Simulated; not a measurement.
# 8 H2 in a periodic box: molecular dynamics, part 2 of 2

Aim: see how the packed molecules move, order and perhaps react. The start is relaxed first. Runs: 300 steps of 0.5 fs under a Langevin thermostat at 400 K; 400 steps of 0.5 fs under a Nosé-Hoover thermostat at 400 K. The molecules were packed at random to 0.112 g/cm³.

DFT PBE+D3(BJ), plane waves, PAW, scalar-relativistic, no spin polarisation. Earlier steps stand in the parts before.

## 5. Positions and forces

Positions (Å) and forces (eV/Å):

```xyz
16
Lattice="6.214 0.000 0.000 0.000 6.214 0.000 0.000 0.000 6.214" Properties=species:S:1:pos:R:3:forces:R:3 pbc="T T T" time_fs=25.0 T=306 dE=-0.0530
H     3.067    5.509    2.022    0.018    0.006    0.022
H     3.164    5.047    1.442    0.034    0.016    0.024
H     4.756    2.944    1.512    1.202    0.439    0.073
H     5.509    3.193    1.500   -1.185   -0.346    0.077
H     3.396    2.634    6.370    0.115    0.680    0.639
H     3.325    2.059    5.933   -0.067   -0.654   -0.520
H     0.854    2.023   -0.098   -0.413   -0.254    0.279
H     0.314    1.764    0.381    0.454    0.216   -0.420
H     2.304    2.184    2.311   -0.093    0.070   -0.703
H     2.235    2.222    1.539    0.084   -0.091    0.793
H     1.027    5.395    0.411    0.557    0.147   -0.064
H     0.338    5.184    0.526   -0.590   -0.223    0.119
H     0.410    5.495    4.333    0.482    0.957   -0.934
H     0.693    6.039    3.825   -0.503   -0.925    0.837
H     2.492    1.883    4.041    0.027   -0.626   -0.536
H     2.393    2.496    4.425   -0.121    0.589    0.312
16
Lattice="6.214 0.000 0.000 0.000 6.214 0.000 0.000 0.000 6.214" Properties=species:S:1:pos:R:3:forces:R:3 pbc="T T T" time_fs=50.0 T=289 dE=-0.1230
H     3.259    5.745    1.825   -0.010   -0.657   -0.465
H     3.251    5.119    1.368    0.013    0.685    0.487
H     4.785    2.932    1.521    0.268    0.120    0.162
H     5.428    3.304    1.378   -0.143   -0.091    0.151
H     3.644    2.843    6.446    0.242    0.314    0.167
H     3.140    2.403    6.137   -0.459   -0.336   -0.275
H     0.810    2.256   -0.306   -0.584   -0.403    0.379
H     0.231    1.944    0.102    0.661    0.332   -0.413
H     2.151    2.034    2.363   -0.158   -0.177    0.603
H     2.285    2.233    1.671    0.106    0.156   -0.761
H     0.413    4.748    0.046   -0.268    0.484    0.555
H     0.117    5.210    0.589    0.322   -0.469   -0.572
H     0.241    5.745    4.070   -0.056    0.257   -0.345
H     0.147    6.186    3.456    0.042   -0.205    0.319
H     2.236    1.942    3.982    0.140    0.183    0.306
H     2.551    2.327    4.562   -0.117   -0.193   -0.297
16
Lattice="6.214 0.000 0.000 0.000 6.214 0.000 0.000 0.000 6.214" Properties=species:S:1:pos:R:3:forces:R:3 pbc="T T T" time_fs=75.0 T=301 dE=-0.0657
H     3.626    5.622    1.889    0.023    0.061    0.117
H     3.316    5.398    1.249   -0.073   -0.006   -0.111
H     5.086    3.199    1.777   -0.250   -0.721    0.490
H     5.287    3.810    1.437    0.159    0.447   -0.136
H     3.829    2.535    5.990   -0.756   -0.296    0.565
H     3.202    2.306    6.397    0.874    0.277   -0.363
H     0.939    1.943   -0.429    0.944    0.162   -0.172
H     0.236    1.821   -0.336   -1.068   -0.213    0.186
H     1.826    2.052    2.188    0.173   -0.229   -0.401
H     2.066    1.724    1.537   -0.181    0.215    0.434
H    -0.266    4.749   -0.004    0.822    0.185    0.233
H     0.412    4.801    0.364   -0.601    0.054   -0.512
H     0.155    5.926    3.973    0.415   -0.353    0.598
H    -0.220    6.248    3.439   -0.431    0.371   -0.614
H     2.121    2.406    4.048    1.176   -0.507    0.636
H     2.752    2.145    4.476   -1.226    0.556   -0.949
16
Lattice="6.214 0.000 0.000 0.000 6.214 0.000 0.000 0.000 6.214" Properties=species:S:1:pos:R:3:forces:R:3 pbc="T T T" time_fs=100.0 T=359 dE=-0.2960
H     3.663    5.675    1.776   -0.043    0.033   -0.812
H     3.651    5.677    1.001   -0.029    0.049    0.800
H     5.478    3.557    2.156   -0.271    0.694   -0.373
H     5.199    4.202    1.822    0.358   -0.821    0.451
H     3.797    2.650    6.132   -0.493   -0.473    0.954
H     3.463    2.335    6.772    0.523    0.472   -0.967
H     0.848    1.709   -0.236   -0.211    0.077   -0.110
H     0.183    1.965   -0.482    0.147   -0.079    0.057
H     1.974    1.453    2.168   -0.638    0.121   -0.587
H     1.413    1.582    1.647    0.599   -0.172    0.549
H    -0.053    4.912   -0.142    0.253   -0.004   -0.065
H     0.671    4.937   -0.353   -0.196   -0.021    0.071
H    -0.175    5.906    3.879   -0.103    0.258   -0.140
H    -0.383    6.544    3.527    0.074   -0.212    0.104
H     2.054    2.834    3.963    0.894   -0.598    0.143
H     2.692    2.384    4.048   -0.864    0.676   -0.076
16
Lattice="6.214 0.000 0.000 0.000 6.214 0.000 0.000 0.000 6.214" Properties=species:S:1:pos:R:3:forces:R:3 pbc="T T T" time_fs=125.0 T=342 dE=-0.1985
H     3.693    5.904    1.890   -0.157    0.205    1.431
H     3.788    5.786    1.195    0.186   -0.234   -1.428
H     5.779    3.858    2.380   -0.766   -0.201   -0.568
H     5.153    3.710    1.934    0.826    0.163    0.565
H     3.845    2.660    6.308   -0.252   -0.383    0.458
H     3.547    2.216    6.862    0.253    0.389   -0.493
H     0.632    1.627    0.184   -0.469    0.123   -1.422
H     0.384    1.667   -0.577    0.438   -0.043    1.409
H     2.062    1.036    2.122   -1.561    0.716    0.255
H     1.351    1.399    2.283    1.500   -0.791   -0.403
H     0.374    5.249   -0.240    0.376   -0.188   -0.347
H     0.822    5.130   -0.848   -0.258   -0.009    0.526
H    -0.322    6.038    3.978   -0.075    0.063   -0.068
H    -0.146    6.665    3.611   -0.060    0.044   -0.087
H     2.132    2.928    4.147    0.471   -0.076   -0.505
H     2.587    2.782    3.538   -0.453    0.222    0.678
16
Lattice="6.214 0.000 0.000 0.000 6.214 0.000 0.000 0.000 6.214" Properties=species:S:1:pos:R:3:forces:R:3 pbc="T T T" time_fs=150.0 T=452 dE=-0.2521
H     3.669    5.995    2.124   -0.547   -0.003    1.448
H     3.957    5.958    1.479    0.778   -0.193   -1.490
H     5.929    3.929    1.992   -0.017   -0.074    0.004
H     5.665    3.240    2.141    0.037    0.078   -0.026
H     3.858    2.515    6.475    0.113    0.150   -0.165
H     3.510    2.071    6.957   -0.079   -0.113    0.118
H     0.392    1.595    0.176   -0.256    0.181    0.281
H     0.862    1.404   -0.357    0.207   -0.023   -0.276
H     1.998    1.120    1.834   -0.458   -0.433    1.279
H     1.801    0.845    2.554    0.229    0.542   -1.218
H     0.755    5.351   -0.250    0.007   -0.006    0.370
H     0.791    5.198   -0.971    0.045   -0.170   -0.360
H    -0.504    6.410    3.758    0.119    0.433   -0.092
H    -0.244    7.114    3.615   -0.171   -0.406    0.081
H     2.660    2.936    4.158    0.776   -0.888    1.505
H     2.372    3.274    3.614   -0.783    0.925   -1.460
```

On run 1: Against a set 400 K the second half averages 372 K with a spread of 45 K (in equilibrium 16 atoms would scatter by about 82 K, over a far longer run). Over the second half H atoms stand 1.1 Å (root mean square) from where they began, and the farthest move is 1.8 Å.

## 6. Run 2

400 steps of 0.5 fs under a Nosé-Hoover thermostat at 400 K, starting from the last frame of an earlier run, with new velocities. H is given a mass of 2.014 u.

Input file input.yaml:

```yaml
accuracy: low
crystal:
  lattice:
    - [6.214465, 0.0, 0.0]
    - [0.0, 6.214465, 0.0]
    - [0.0, 0.0, 6.214465]
  atoms:
    - { symbol: H, position: [0.59036045, 0.96476777, 0.34174164] }
    - { symbol: H, position: [0.63673838, 0.95877184, 0.23797821] }
    - { symbol: H, position: [0.95412379, 0.63217407, 0.32061206] }
    - { symbol: H, position: [0.91163029, 0.52136185, 0.34449221] }
    - { symbol: H, position: [0.62085554, 0.40473389, 1.04188078] }
    - { symbol: H, position: [0.56473835, 0.3331926, 1.11945334] }
    - { symbol: H, position: [0.06312777, 0.25665586, 0.02833969] }
    - { symbol: H, position: [0.13866261, 0.22587106, -0.05752693] }
    - { symbol: H, position: [0.32156913, 0.18020889, 0.29512594] }
    - { symbol: H, position: [0.28975642, 0.13590745, 0.41092378] }
    - { symbol: H, position: [0.1214976, 0.86101559, -0.04020539] }
    - { symbol: H, position: [0.12734471, 0.83644222, -0.15625482] }
    - { symbol: H, position: [-0.08110642, 1.0315371, 0.60464438] }
    - { symbol: H, position: [-0.03924669, 1.14470144, 0.58168396] }
    - { symbol: H, position: [0.42798974, 0.47248553, 0.66915319] }
    - { symbol: H, position: [0.38165588, 0.52681591, 0.58149922] }
basis:
  ecutwfc: 420.0
kpoints:
  mp_grid: { grid: [1, 1, 1] }
hamiltonian:
  xc: pbe
  dispersion: d3bj
scf:
  occupations: { method: fermi_dirac, width: 0.05 }
  lower_state_search: "off"
md:
  timestep: 0.5
  n_steps: 400
  ensemble: nvt_nose_hoover
  temperature: 400.0
  initial_velocities: maxwell_boltzmann
  seed: 864710
  nose_hoover: { tau: 200.0, chain_length: 3 }
  masses: [{ species: H, mass: 2.014 }]
```

On the command line:

```sh
$ dft run input.yaml --threads 1 --pin off --max-ram 3072MiB --backend cpu --events-out ev --progress --plain --runs-dir out
```

Standard output, cut to the lines that bear on the results:

```text
Warning: md: disabling space-group detection — thermal motion breaks the input geometry's symmetry, so no spatial operation reduces the k-mesh or symmetrises the density; time reversal is kept, so that k and −k are solved as one point where they differ and the mesh holds both, and exact [...]
Warning: RAYON_NUM_THREADS=1 ignored (pool sized by the plan → 1); use --threads N
[...]
Pseudopotentials: kind: paw
Pseudopotential: H, paw, valence charge 1, recommended cutoff 420 eV (normal), H.paw
Functional definition: PBE
[...]
Crystal: 16 atoms, lattice volume = 240.000 Å³
[...]
md step     8: t =     4.00 fs  T =   391.4 K  F+E_penalty+E_count = -253.82933336 eV  E_kin = 0.758869 eV  conserved = -253.07047953 eV  (3 SCF iters)
[...]
md step    12: t =     6.00 fs  T =   377.8 K  F+E_penalty+E_count = -253.80251145 eV  E_kin = 0.732461 eV  conserved = -253.07008313 eV  (3 SCF iters)
[...]
md step    14: t =     7.00 fs  T =   364.5 K  F+E_penalty+E_count = -253.77562773 eV  E_kin = 0.706652 eV  conserved = -253.06901929 eV  (3 SCF iters)
md step    15: t =     7.50 fs  T =   368.8 K  F+E_penalty+E_count = -253.78410511 eV  E_kin = 0.715128 eV  conserved = -253.06902682 eV  (3 SCF iters)
```

## 7. The log goes on: dynamics from the last frame of the run before

Output, continued, cut to the lines that bear on the results:

```text
md step    16: t =     8.00 fs  T =   381.6 K  F+E_penalty+E_count = -253.80936102 eV  E_kin = 0.739859 eV  conserved = -253.06955934 eV  (3 SCF iters)
[...]
md step    28: t =    14.00 fs  T =   382.2 K  F+E_penalty+E_count = -253.81094234 eV  E_kin = 0.741043 eV  conserved = -253.07004794 eV  (3 SCF iters)
[...]
  atom   4  H     -0.16239127     0.08047094     0.17471917
  atom   5  H     -0.81217421    -0.24453797    -0.86627286
  atom   6  H      0.80941423     0.24631257     0.98114143
  atom   7  H      1.06899714     0.02553718     0.58285963
  atom   8  H     -1.10077148     0.01381688    -0.58155976
[...]
--- MD trajectory: 400 steps, t = 0.0 → 200.0 fs ---
  final state: T = 386.6 K   F+E_penalty+E_count = -253.77203340 eV   E_kin = 0.749486 eV
  conserved energy: peak-to-peak 4.504e-3 eV (2.815e-4 eV/atom) over 200.0 fs
```

Wall time 3.2 min (1 thread of Arm Neoverse V1, shared host); peak memory 0.28 GiB.

## 8. The trajectory

The trajectory, every 21 steps (energies from step 0); msd is the mean square displacement from the start, the centre of mass held:

```csv
time (fs),T (K),potential energy change (meV/atom),conserved energy change (meV/atom),msd H (Å²)
0.0,400,0.0,0.00,0.000
10.5,411,-1.4,-0.04,0.040
21.0,440,-5.0,-0.09,0.158
31.5,438,-4.7,-0.10,0.344
42.0,400,0.0,-0.04,0.578
52.5,366,4.3,0.04,0.832
63.0,354,5.8,0.10,1.089
73.5,337,7.9,0.09,1.344
84.0,308,11.5,0.05,1.580
94.5,338,7.9,0.00,1.771
105.0,402,0.3,-0.03,1.943
115.5,422,-2.0,-0.04,2.153
126.0,394,1.6,-0.06,2.422
136.5,367,5.0,-0.07,2.738
147.0,370,4.8,-0.05,3.073
157.5,372,4.9,0.01,3.415
168.0,362,6.5,0.08,3.765
178.5,352,8.0,0.11,4.127
189.0,367,6.6,0.06,4.500
199.5,403,2.6,-0.02,4.882
200.0,387,4.6,0.04,4.901
```

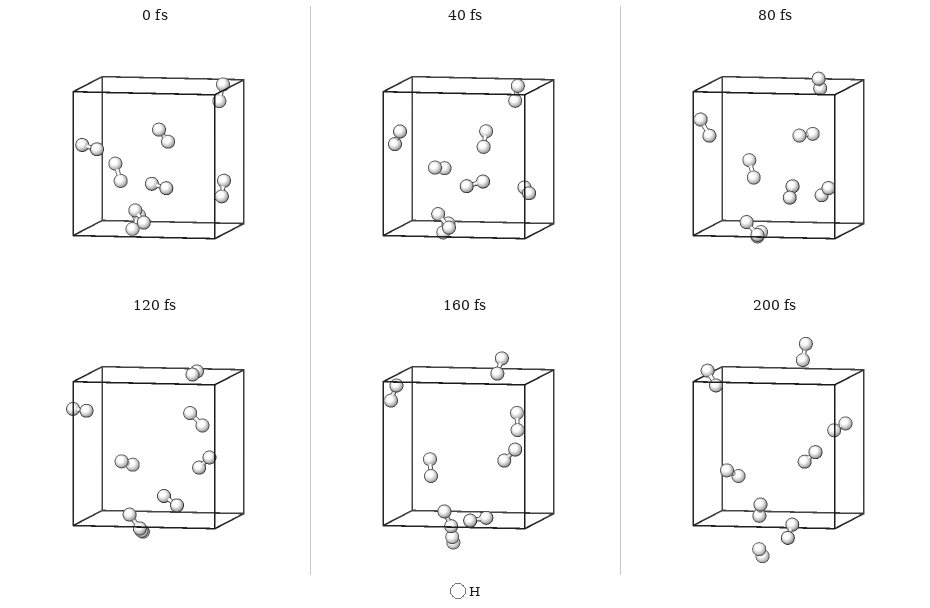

The system at six times, viewed slightly off an axis. Each atom of the cell is drawn once. Atoms are followed across the cell's faces. Sticks are the contacts of the first frame, kept unless stretched by 40 %.

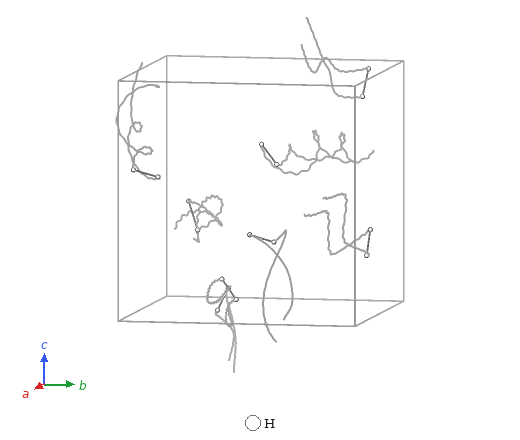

The track of every atom over the whole run, drawn from its starting place (pale balls).

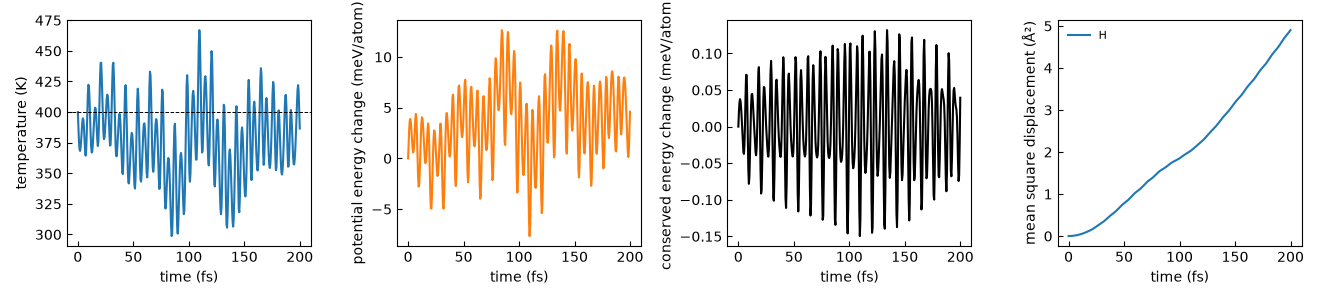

Traces against time; each panel has its own scale. The dashed line is the set temperature.

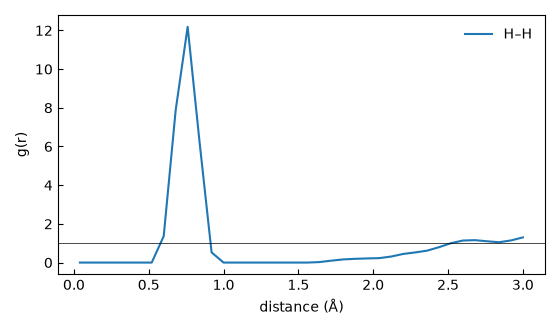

Pair distribution functions over the second half of the run, in bins of 0.08 Å, lightly smoothed, out to 3.1 Å.

First peaks of g(r) (not always the tallest), and, where a minimum follows, the mean number of second-named atoms round a first-named one up to the next minimum:

```csv
pair,peak (Å),height,minimum (Å),neighbours
H–H,0.76,12.2,1.00,1.0
```

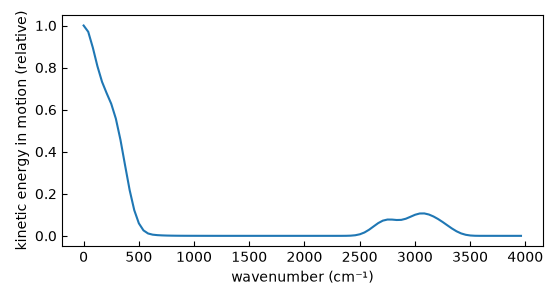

Power spectrum of the mass-weighted velocities; a run of 200 fs resolves no finer than about 330 cm⁻¹.

## 9. Snapshots as a file

Positions (Å) and forces (eV/Å):

```xyz
16
Lattice="6.214 0.000 0.000 0.000 6.214 0.000 0.000 0.000 6.214" Properties=species:S:1:pos:R:3:forces:R:3 pbc="T T T" time_fs=33.5 T=390 dE=0.0212
H     3.496    5.664    1.864   -1.570   -0.716    0.651
H     4.100    5.925    1.615    1.567    0.626   -0.665
H     5.908    4.194    2.251   -0.034   -0.014   -0.042
H     6.160    3.498    2.128   -0.033    0.012   -0.044
H     3.798    2.297    6.314    0.214    0.439   -0.460
H     3.579    1.818    6.821   -0.170   -0.367    0.411
H     0.481    1.575   -0.093    0.163   -0.018   -0.113
H     1.129    1.461   -0.461   -0.216    0.049    0.101
H     1.582    1.618    2.242    1.146   -0.784    0.406
H     2.229    1.230    2.496   -1.182    0.611   -0.497
H     1.618    4.966   -0.252    0.217    0.197    0.653
H     1.364    4.790   -0.914   -0.221   -0.090   -0.527
H    -0.734    6.624    4.318   -0.198   -0.061   -0.545
H    -1.014    6.536    3.608    0.209    0.061    0.568
H     2.163    3.317    3.476    1.638   -0.324   -1.114
H     1.611    3.443    3.884   -1.531    0.379    1.217
16
Lattice="6.214 0.000 0.000 0.000 6.214 0.000 0.000 0.000 6.214" Properties=species:S:1:pos:R:3:forces:R:3 pbc="T T T" time_fs=66.5 T=391 dE=0.0210
H     3.595    5.156    1.530   -1.310   -0.844   -0.450
H     4.150    5.535    1.749    1.275    0.938    0.540
H     5.782    4.214    2.217   -0.029   -0.013   -0.050
H     6.393    3.969    1.862   -0.009   -0.036   -0.110
H     3.848    2.237    6.037    0.078    0.472   -0.495
H     3.767    1.757    6.581   -0.058   -0.434    0.523
H     0.477    1.659   -0.393    0.359   -0.018   -0.102
H     1.214    1.633   -0.571   -0.409    0.006    0.080
H     1.420    1.531    2.643    0.822    0.045   -0.782
H     1.994    1.592    2.111   -0.790   -0.136    0.731
H     2.458    4.736    0.028    0.442    0.113    0.551
H     1.990    4.641   -0.522   -0.487   -0.072   -0.513
H    -1.225    6.729    4.124   -0.106   -0.324    0.140
H    -1.476    6.076    4.425    0.120    0.307   -0.158
H     1.393    3.976    3.525   -0.825    1.347   -1.179
H     1.692    3.513    3.953    0.927   -1.351    1.274
16
Lattice="6.214 0.000 0.000 0.000 6.214 0.000 0.000 0.000 6.214" Properties=species:S:1:pos:R:3:forces:R:3 pbc="T T T" time_fs=100.0 T=371 dE=0.0642
H     3.767    4.937    1.737   -0.920   -1.089   -1.044
H     4.096    5.365    2.186    0.876    1.196    1.290
H     5.864    4.033    1.707    0.002   -0.092    0.044
H     6.345    4.386    1.261    0.145    0.014   -0.105
H     3.929    2.284    5.840   -0.138    0.668   -0.762
H     4.031    1.834    6.394    0.137   -0.611    0.850
H     0.369    1.722   -0.740    0.874    0.056    0.002
H     1.142    1.776   -0.734   -0.908   -0.072   -0.010
H     1.689    1.210    2.541   -0.300    0.620   -0.915
H     1.466    1.645    1.923    0.344   -0.640    0.913
H     3.051    4.607    0.189    0.628   -0.011    0.162
H     2.372    4.613   -0.073   -0.760   -0.003   -0.320
H    -1.939    6.020    4.223    0.191    0.156    0.392
H    -1.643    6.317    4.862   -0.168   -0.194   -0.423
H     1.266    4.101    4.279   -1.144   -0.014    1.590
H     1.665    4.103    3.704    1.142    0.016   -1.663
16
Lattice="6.214 0.000 0.000 0.000 6.214 0.000 0.000 0.000 6.214" Properties=species:S:1:pos:R:3:forces:R:3 pbc="T T T" time_fs=133.5 T=327 dE=0.1598
H     3.844    4.939    2.531   -0.745   -1.514   -1.513
H     4.089    5.426    2.966    0.720    1.345    1.088
H     6.394    3.811    0.907   -0.028   -0.166    0.076
H     6.390    4.510    0.654   -0.041    0.182   -0.034
H     4.053    2.409    5.833   -0.372    0.579   -1.008
H     4.267    2.069    6.426    0.375   -0.603    1.060
H     0.210    1.746   -1.118    1.103    0.131    0.290
H     0.961    1.845   -0.911   -1.095   -0.164   -0.322
H     1.916    1.085    1.995   -0.985    0.373    0.197
H     1.195    1.363    2.137    1.019   -0.391   -0.194
H     3.166    4.454   -0.103    0.839   -0.109   -0.224
H     2.495    4.504    0.160   -0.877    0.046    0.425
H    -2.234    5.664    5.107    0.179    0.553   -0.334
H    -2.063    6.190    4.577   -0.048   -0.268    0.572
H     1.625    4.210    4.114    1.259   -1.443    0.216
H     1.164    4.729    4.024   -1.302    1.449   -0.296
16
Lattice="6.214 0.000 0.000 0.000 6.214 0.000 0.000 0.000 6.214" Properties=species:S:1:pos:R:3:forces:R:3 pbc="T T T" time_fs=166.5 T=387 dE=0.0551
H     3.838    4.686    2.551   -0.611   -1.315   -1.250
H     4.075    5.162    3.010    0.686    1.310    1.254
H     6.741    3.858    0.090    0.060   -0.157   -0.013
H     6.274    4.404    0.273   -0.189    0.181    0.083
H     4.205    2.446    5.986   -0.557    0.273   -1.054
H     4.528    2.281    6.602    0.594   -0.272    1.130
H     0.085    1.715   -1.543    1.068    0.126    0.506
H     0.787    1.803   -1.197   -1.043   -0.152   -0.565
H     1.724    1.090    1.549   -0.105   -0.146    0.413
H     1.520    0.866    2.251    0.127    0.136   -0.420
H     3.025    4.222    0.102    0.452   -0.143   -0.856
H     2.685    4.325    0.728   -0.527    0.142    0.883
H    -2.103    6.439    5.773   -0.180   -0.354   -0.449
H    -2.381    5.966    5.238    0.205    0.342    0.363
H     1.310    4.978    3.622    0.358    0.601   -1.448
H     1.160    4.713    4.261   -0.337   -0.573    1.423
16
Lattice="6.214 0.000 0.000 0.000 6.214 0.000 0.000 0.000 6.214" Properties=species:S:1:pos:R:3:forces:R:3 pbc="T T T" time_fs=200.0 T=387 dE=0.0737
H     4.083    4.355    2.521   -0.455   -1.514   -1.267
H     4.261    4.865    2.963    0.582    1.534    1.367
H     6.596    4.131   -0.512    0.198    0.018   -0.182
H     6.074    4.219    0.006   -0.162    0.081    0.175
H     4.442    2.441    6.396   -0.812   -0.244   -0.866
H     4.897    2.582    6.929    0.809    0.246    0.981
H    -0.018    1.664   -2.049    1.069    0.025    0.583
H     0.678    1.662   -1.674   -1.101    0.014   -0.582
H     1.455    0.912    1.553    0.240   -0.136    0.107
H     2.036    0.526    1.849   -0.250    0.193   -0.135
H     2.605    3.971    0.535   -0.099   -0.178   -0.959
H     2.640    4.110    1.243   -0.035    0.170    0.872
H    -2.143    6.677    5.731   -0.198   -0.458    0.490
H    -2.376    6.262    6.336    0.167    0.289   -0.581
H     0.852    5.482    3.861   -1.186    0.855    0.567
H     1.389    5.096    3.611    1.233   -0.895   -0.571
```

On run 2: Against a set 400 K the second half averages 378 K with a spread of 32 K (in equilibrium 16 atoms would scatter by about 84 K, over a far longer run). The conserved energy strays from its start by at most 0.15 meV/atom, 0.3 % of the mean kinetic energy, so a step of 0.5 fs is short enough over this time. Over the second half H atoms stand 1.8 Å (root mean square) from where they began, and the farthest move is 3.6 Å.

## 10. Outcome

The summary covers parts 1 to 2.

```
                                     quantity                                    value
                      relaxation of the start                  1 moves, 0.423 eV lower
                                run 1: length                      300 steps of 0.5 fs
      run 1: temperature, first and last step                            375 and 452 K
              run 1: temperature, second half            mean 372 K, from 296 to 479 K
         run 1: potential energy, second half  -15 meV/atom from this run's first step
 run 1: mean square displacement, second half                                 H 1.1 Å²
                                run 2: length                      400 steps of 0.5 fs
      run 2: temperature, first and last step                            400 and 387 K
              run 2: temperature, second half            mean 378 K, from 306 to 467 K
         run 2: potential energy, second half   +4 meV/atom from this run's first step
run 2: largest change of the conserved energy                            0.15 meV/atom
 run 2: mean square displacement, second half                                 H 3.2 Å²
```

In words: Mean temperatures of the second halves: 372 K, 378 K. In the last run: over the second half H atoms stand 1.8 Å (root mean square) from where they began, and the farthest move is 3.6 Å. 200 fs on 16 atoms is far too short and small for converged averages. The nuclei move classically, without zero-point motion, which matters most for hydrogen. The settings are cheap ones for dynamics (low accuracy level or one k-point).
